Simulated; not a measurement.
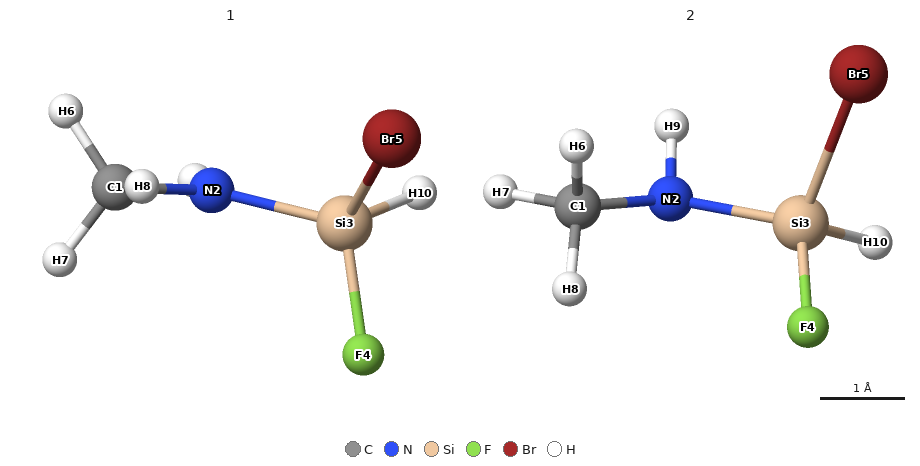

Two geometries of CH5BrFNSi, drawn at one scale. One is the start of a relaxation, the other its converged end. A ball-and-stick model, seen at a tilt.

Level of theory: RKS PBE0-D4/def2-SVP. (no spin polarisation; force threshold 0.02 eV/Å; at most 50 steps)

Question: Which geometry has the lower energy?

Answer: Structure 1 is the relaxed one. The run was meant to prepare an end point of a later path (hydrogen shift) calculation, from a guessed geometry; whether the relaxed structure still is that end point isn't judged here. Over 27 accepted moves (32 points after the start) the energy falls by 41.2 kJ/mol. Largest force component: 2.8 eV/Å at the start, 0.011 eV/Å at the end. The line search rejected the trial steps at points 7, 17, 20, 23, 24 of the run, counted from 0. The forces were under the threshold at step 25 (counted from 0), but the run went on from there. The largest move after the best rigid fit is that of H8, 1.45 Å. Largest moves by element: H 1.45 Å, Br 1.07 Å, F 0.77 Å, C 0.26 Å, N 0.12 Å, Si 0.06 Å. Near-neighbour distances that change, for instance: C1–N2 1.386 → 1.446 Å, Si3–F4 1.568 → 1.623 Å, N2–H9 0.977 → 1.014 Å, C1–H6 1.137 → 1.102 Å. Among the angles between lasting bonds that change: Si3–N2–H9 106.3° → 116.7°, C1–N2–H9 109.8° → 114.9°, F4–Si3–Br5 108.6° → 104.2°. Cost: 43 s on 2 threads of AMD EPYC 9R45 96-Core Processor (Zen 5), with other jobs on the host, peak memory 0.32 GiB.
